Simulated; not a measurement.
# Band structure of alpha-Ga₂Se₃ ferroelectric layer bilayer

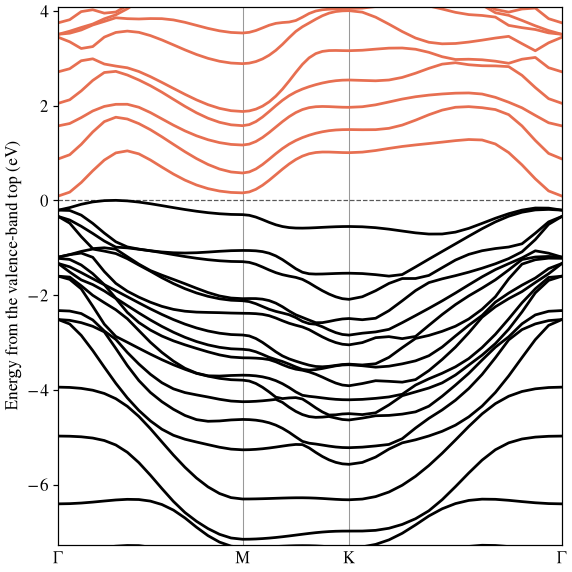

Alpha-Ga₂Se₃ ferroelectric layer bilayer; a = 3.791 Å in the plane. These bands were calculated with the PBE functional (a plane-wave cutoff of 420 eV and 12 × 12 × 1 k-points). Zero is the top of the valence band.

On the lines shown, the highest filled state is between Γ and M (about 31 % of the way from Γ), the lowest empty one at Γ. That makes an indirect gap of 0.09 eV. Vertical transitions start at 0.30 eV, at Γ. Spin–orbit coupling isn't included.

| point | highest filled (eV) | lowest empty (eV) | difference (eV) |
| --- | --- | --- | --- |
| Γ | −0.21 | 0.09 | 0.30 |
| M | −0.30 | 0.16 | 0.46 |
| K | −0.55 | 1.01 | 1.56 |

The run (SCF, bands and DOS, PBE-D3(BJ), Ga2Se3, 10 atoms, k-mesh 12×12×1, cutoff 420 eV) took 99 s on 4 threads of Intel Xeon at 2.50GHz (Skylake/Cascade Lake), shared host.
